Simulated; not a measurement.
A series of calculations on CH8BP

## 1. Relaxation

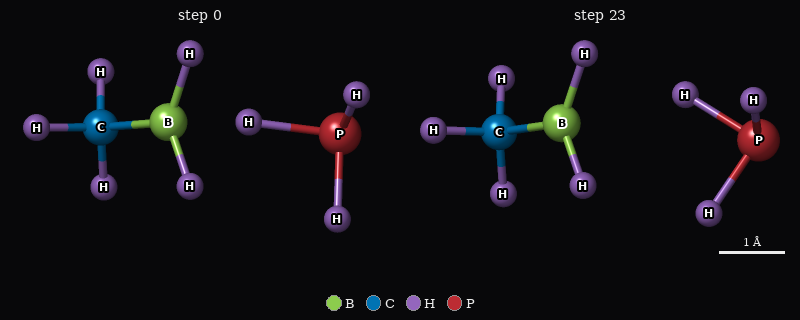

The structure of CH8BP before (left) and after (right) a relaxation, at one scale.

A ball-and-stick model, seen from a free direction.

The run was meant to prepare an end point of a later path (reaction) calculation, from a guessed geometry; whether the relaxed structure still is that end point isn't judged here.

Level of theory: RKS B3LYP-D4/6-31G* in the program. (no spin polarisation; force threshold 0.03 eV/Å; at most 50 steps)

Describe what moved and what it gained.

The largest move after the best rigid fit is that of an H atom, 0.90 Å. Largest moves by element: H 0.90 Å, P 0.30 Å, B 0.14 Å, C 0.10 Å. Near-neighbour distances that change, for instance: B–C 1.587 → 1.562 Å. After 17 accepted moves (23 points after the start) the energy has fallen by 0.071 eV. Largest force component: 0.4 eV/Å at the start, 0.026 eV/Å at the end. The line search rejected the trial steps at points 2, 8, 9, 16, 19, 21 of the run, counted from 0. The forces were under the threshold at step 10 (counted from 0), but the run went on from there. Cost: 63 s on 1 thread of Arm Neoverse V1 (shared host), peak memory 0.14 GiB.

## 2. Relaxation

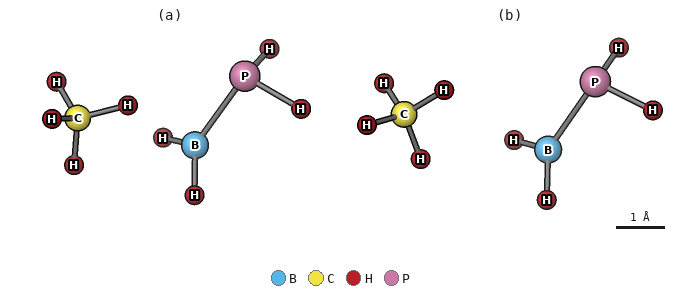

The structure of CH8BP before (left) and after (right) a relaxation, at one scale.

The picture is a ball-and-stick view, seen from a free direction.

The run was meant to prepare an end point of a later path (reaction) calculation, from a guessed geometry; whether the relaxed structure still is that end point isn't judged here.

Level of theory: RKS B3LYP-D4/6-31G*.

Input
```yaml
crystal:
  periodic: [false, false, false]
  atoms:
    - { symbol: B, position_ang: [0.152817, -0.748819, -0.125587] }
    - { symbol: C, position_ang: [-0.175494, 0.2209, 2.490158] }
    - { symbol: H, position_ang: [-0.908641, 0.41726, 3.279223] }
    - { symbol: H, position_ang: [0.811505, 0.064953, 2.933214] }
    - { symbol: H, position_ang: [-0.143651, 1.073888, 1.808546] }
    - { symbol: H, position_ang: [1.230717, -0.25781, 0.016075] }
    - { symbol: H, position_ang: [-0.779935, -0.075649, -0.433453] }
    - { symbol: P, position_ang: [-0.098171, -2.609435, 0.201078] }
    - { symbol: H, position_ang: [-1.00048, -2.947574, -0.839316] }
    - { symbol: H, position_ang: [1.074039, -3.157817, -0.379077] }
    - { symbol: H, position_ang: [-0.481207, -0.698596, 1.963839] }
basis:
  gaussian: { orbitals: "6-31G*" }
hamiltonian:
  xc: b3lyp
  dispersion: d4
relax:
  f_tol: 0.03
  max_steps: 50
```

Run as
```bash
dft run input.yaml --threads 1 --pin off --max-ram 2048MiB --backend cpu --events-out ev --progress --plain --runs-dir out
```

Question: Summarise the run.

Answer: After 11 geometry steps the energy has fallen by 3.41 kcal/mol. Largest force component: 0.38 eV/Å at the start, 0.02 eV/Å at the end. The forces were under the threshold at step 5 (counted from 0), but the run went on from there. The largest move after the best rigid fit is that of H11, 0.75 Å. Largest moves by element: H 0.75 Å, B 0.35 Å, C 0.34 Å, P 0.29 Å. Among the contacts that change: B1–P8 1.906 → 1.877 Å, C2–H11 1.103 → 1.093 Å. Bond angles that change, for instance: B1–P8–H9 101.0° → 104.4°. Cost: 32 s on 1 thread of Arm Neoverse V1, on a shared host, peak memory 0.14 GiB.

## 3. Path

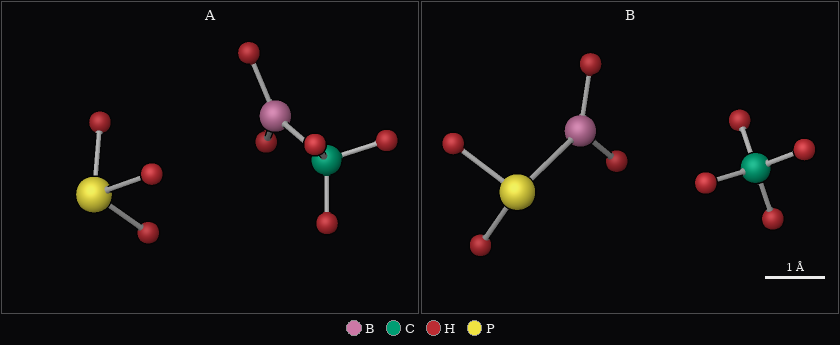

The two relaxed end points of a path for CH8BP, made up at the start of CH₅B and PH₃. Style: ball-and-stick. Shown from a free direction.

The calculation used RKS B3LYP-D4/6-31G* in the program.

Settings: 7 movable images; climbing image; force threshold 0.05 eV/Å; iteration limit 60.

Start:
```xyz
11

B     0.0256    0.1100    0.3869
C     0.0864    0.4519    1.9099
H    -0.8306    0.2392    2.4698
H     0.9486    0.0315    2.4392
H     0.2182    1.5503    1.9458
H     1.0298   -0.0624   -0.2438
H    -1.0153    0.1101   -0.2064
P    -0.2369   -3.3597    0.6088
H    -0.6606   -2.6679   -0.5608
H     1.0073   -2.6694    0.6742
H    -0.8909   -2.4523    1.4910
```

End:
```xyz
11

B     0.2043   -0.8644   -0.4576
C    -0.2672    0.3667    2.7806
H    -0.8556    0.9048    3.5289
H     0.7848    0.3582    3.0796
H    -0.3657    0.8691    1.8134
H     1.2522   -0.3252   -0.2778
H    -0.7539   -0.2263   -0.7683
P     0.0068   -2.6785   -0.0200
H    -0.8948   -3.1786   -0.9886
H     1.2019   -3.2835   -0.4747
H    -0.6315   -0.6608    2.6990
```

> Predict the minimum-energy path and its barrier.

The highest point, image 3, lies 1.16 eV above the start and 1.49 eV above the end; the end is at −0.34 eV relative to the start. Breaking: B1–C2 (1.56 → 1.77 at the top → 3.50 Å), P8–H11 (1.42 → 1.83 at the top → 3.45 Å). Forming: B1–P8 (3.49 → 2.19 at the top → 1.88 Å), C2–H11 (3.09 → 1.48 at the top → 1.09 Å). The band is converged. At the top, the vibrational analysis gives one imaginary mode (1031i cm⁻¹), as a transition state must have.

Energies of the converged images:

```tsv
image	path (Å)	E (eV)
0	0.00	0.000
1	0.82	0.008
2	1.63	0.209
3	2.45	1.155
4	3.15	0.306
5	3.86	-0.023
6	4.56	-0.221
7	5.27	-0.325
8	5.98	-0.339
```

The geometry at the top of the path:

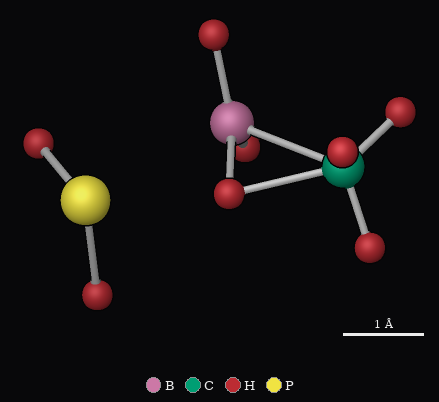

Limits of the set-up: the start holds two separate molecules, 2.8 Å apart at their closest, whose relative position is a soft coordinate.
